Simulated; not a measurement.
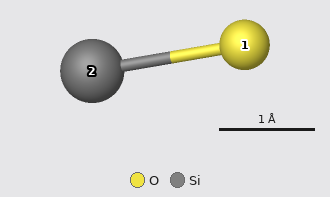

Fig. 1: The structure (ball-and-stick view, seen at a tilt; atoms are numbered from 1 in the order of the input).

## Run report: SiO, single-point calculation

System: SiO.
Method: r2SCAN50/def2-SVP, RKS, dispersion D3(BJ)-ATM.

Input file
```yaml
crystal:
  periodic: [false, false, false]
  atoms:
    - {symbol: O, position_ang: [-0.563900, -0.255200, -1.056500]}
    - {symbol: Si, position_ang: [0.719220, -1.287720, -0.711540]}
basis:
  gaussian:
    orbitals: def2-SVP
    ghost_atoms: [{symbol: O, position_ang: [-1.159180, 1.259280, 1.682750]}, {symbol: S, position_ang: [-0.205320, 1.324580, 0.628420]}, {symbol: O, position_ang: [1.075870, 0.283490, 0.974550]}]
magnetization: {spin_polarized: false, initial_magnetization: 0}
hamiltonian: {xc: {name: r2SCAN50}, dispersion: d3bjatm}
```

Run as:
```bash
dft run molecule.yaml --threads 1 --pin off --max-ram 2610MiB --events-out events.jsonl --progress --plain --runs-dir runs
```

What the program printed
```
Functional definition: r2SCAN50
  name "r2SCAN50"
  parameter a = 0.5
  parameter k0 = 0.174
  parameter k1 = 0.065
  parameter a1 = 4.9479
  exchange = (1 - a)*r2scan_x(k0 = k0, k1 = k1, a1 = a1) + a*exact_x
  correlation = r2scan_c
723 factors; their error is unknown
mean field evaluation 1: about -9909.0390 eV, gradient 5.6e1 eV
mean field evaluation 2: about -9838.1606 eV, gradient 1.6e2 eV
mean field evaluation 4: about -9916.3950 eV, gradient 1.1e0 eV
mean field evaluation 8: about -9916.3980 eV, gradient 4.1e-2 eV
mean field evaluation 16: about -9916.5587 eV, gradient 3.7e-5 eV
mean field -9916.55870540 eV, -364.4268107385 hartree, gradient 3.7e-5 eV, S^2 0.000000; 0 other end points of the search recorded, 0 dependent functions left out
reference -9916.55870980 eV, -364.4268109002 hartree; 11, 11 occupied and 67, 67 virtual orbitals, 723 factors
Total energy: -9916.56468697 eV, -364.4270305571 hartree
```

Summary

- outcome: converged
- total energy: −364.427031 hartree
- SCF energy: −364.426811 hartree
- dispersion energy: −0.000220 hartree
- basis functions: 78
- SCF solution under orbital rotations: stable
- hardware: 1 thread of Intel Xeon @ 2.50GHz (Skylake/Cascade Lake), 189 GiB of memory available, shared host
- wall time: 5.1 s
- peak memory: 0.14 GiB
